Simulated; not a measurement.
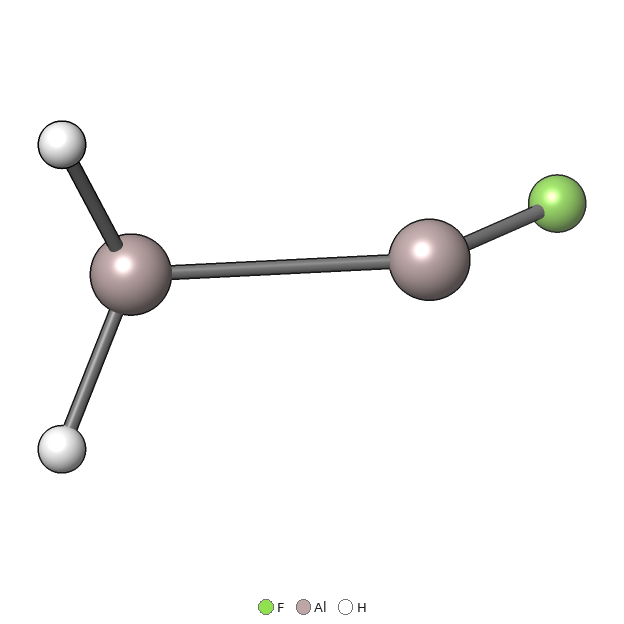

Charge 0, doublet. The computed structure is the end point of a PBE-D4/def2-SVP optimisation. No frequency run is at hand to confirm it as a minimum. Method: UKS PBE-D4/def2-SVP.

### What is the ⟨S²⟩ of the determinant?

0.756.

### Estimate the dipole moment.

0.33 D.

Cost: the run behind this (5 atoms in its input) took 9 s on 2 threads of Arm Neoverse V2. The host was shared with other jobs. The program was a development build.
